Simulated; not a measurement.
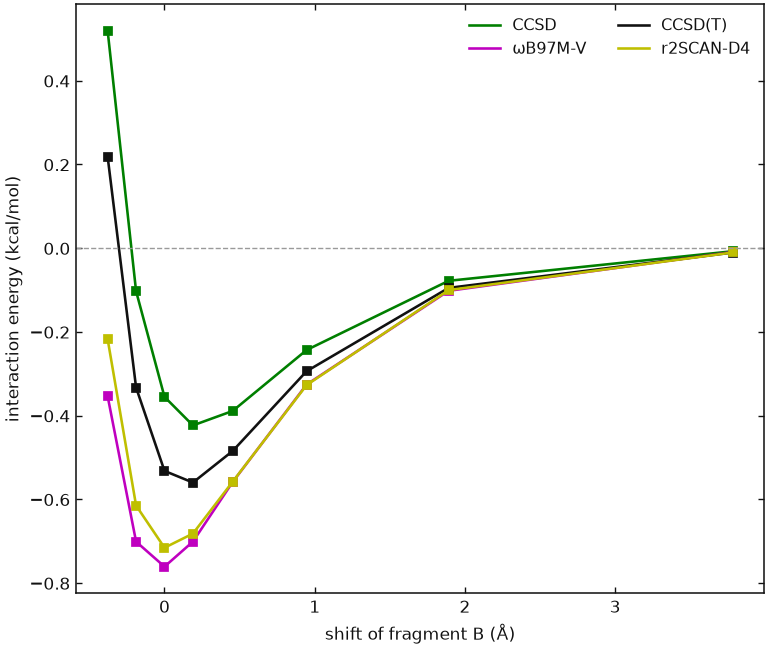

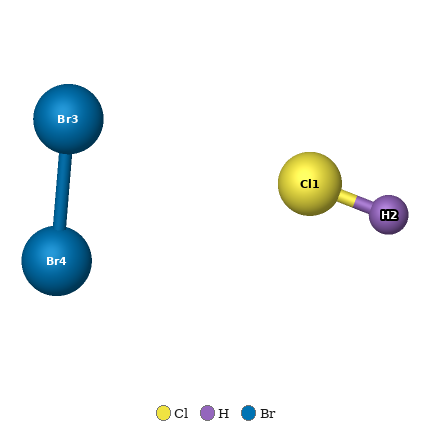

Interaction curve of the pair ClH (A) and Br₂ (B), SMILES Cl.BrBr, from the arrangement drawn (closest contact, H···H pairs aside, Cl1···Br3 3.78 Å; others can bind more strongly), without the energy that it costs to deform the partners. Def2-TZVPPD, cores frozen in correlated methods. Fragment B of a pair is moved rigidly from the minimum (PBE0-D4/def2-TZVP) along the line between the fragments' mean atom positions; interaction energies with counterpoise. On heavy atoms the filled d shell below the valence is correlated. Straight lines join the computed points.

### Order the curves at −0.38 Å, where they differ most.

ωB97M-V −0.35, r2SCAN-D4 −0.22, CCSD(T) 0.22, CCSD 0.52 kcal/mol, from lowest to highest.

### Which curve follows CCSD(T) best, and which worst?

Best CCSD, worst ωB97M-V; largest departures, offsets in depth included: CCSD 0.30, r2SCAN-D4 0.44, ωB97M-V 0.57 kcal/mol. CCSD(T) is in the same finite basis, not at its limit.

### Give the values at the computed points.

In kcal/mol:
| shift of fragment B (Å) | CCSD | ωB97M-V | CCSD(T) | r2SCAN-D4 |
| --- | --- | --- | --- | --- |
| −0.38 | 0.52 | −0.35 | 0.22 | −0.22 |
| −0.19 | −0.10 | −0.70 | −0.33 | −0.61 |
| 0.00 | −0.36 | −0.76 | −0.53 | −0.72 |
| 0.19 | −0.42 | −0.70 | −0.56 | −0.68 |
| 0.45 | −0.39 | −0.56 | −0.48 | −0.56 |
| 0.95 | −0.24 | −0.33 | −0.29 | −0.33 |
| 1.89 | −0.08 | −0.10 | −0.09 | −0.10 |
| 3.78 | −0.01 | −0.01 | −0.01 | −0.01 |

Caveats: no scalar relativity up to krypton.

Cost: 189 of the runs behind this (inputs of 2 to 4 atoms) needed 0.1 s to 1.7 min of wall time each (median 3.4 s), on 4 threads of Arm Neoverse N1. Of these: PBE0-D4/def2-TZVPPD (24 runs), 1.3 to 4.2 s each; r2SCAN-D4/def2-TZVPPD (24 runs), 2.2 to 5.5 s each; B97M-V/def2-TZVPPD (3 runs), 4.3 to 10 s each; wB97M-V/def2-TZVPPD (24 runs), 3.6 to 12 s each; CCSD(T)/def2-TZVPPD (24 runs), 8.5 s to 1.7 min each. This isn't a like-for-like benchmark. The hosts were shared, so the times are rough. The program was a development build.
